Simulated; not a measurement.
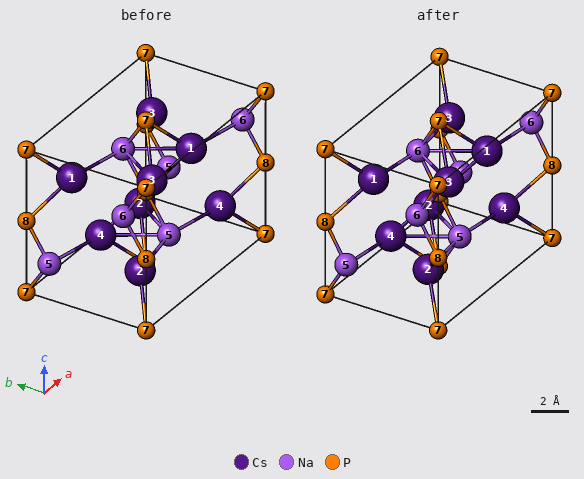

The structure of solid Cs2NaP (built on the K2SbAu-63 type type) before (left) and after (right) a relaxation, at one scale.

A ball-and-stick model of the conventional cell (2 times the calculation's cell), seen from a free direction. Lengths and directions refer to the drawn axes.

These are results of DFT, r2SCAN+rVV10, plane waves, PAW, not measurements. Settings: plane-wave cutoff 500 eV; k-point mesh 4 × 4 × 4; occupations fermi dirac; smearing width 0.03 eV; no spin polarisation; cell and atoms relaxed; force threshold 0.01 eV/Å; at most 120 steps.

Describe what moved and what it gained.

The largest moves relative to the cell, 0.31 Å, are those of Cs1, Cs2, Cs3 and Cs4. Cs3 goes roughly along −b. By element the largest moves are Cs 0.31 Å, Na 0.05 Å. P stays in place. Cell: a 12.215 → 11.682 Å (−4.4 %), b 7.699 → 7.249 Å (−5.8 %), c 9.007 → 9.177 Å (+1.9 %). Volume −8.2 %. Near-neighbour distances that change, for instance: Cs1–Na6 4.163 → 3.909 Å, Cs1–P7 3.438 → 3.543 Å, Cs1–Na6 (another image) 3.713 → 3.754 Å, Na5–P7 2.692 → 2.658 Å. Among the angles between lasting bonds that change: Cs1–Na6–Cs3 159.9° → 167.7°, P7–Na6–P8 113.6° → 119.4°, Cs1–Na6–Cs1 132.8° → 127.6°. The space group stays Cmcm (No. 63). Over 5 accepted moves (6 points after the start) the energy falls by 82.4 meV per cell of the calculation. The largest force component goes from 0.11 to 0.00096 eV/Å. The pressure goes from 0.18 to −0.01 GPa. The SCF was repeated once at an unchanged geometry on a basis and grid sized afresh for the cell, which shifted the energy by 0.6 meV per cell of the calculation at most. Cost: 2.4 min on 4 threads of Arm Neoverse V1 (shared host), peak memory 2.2 GiB.
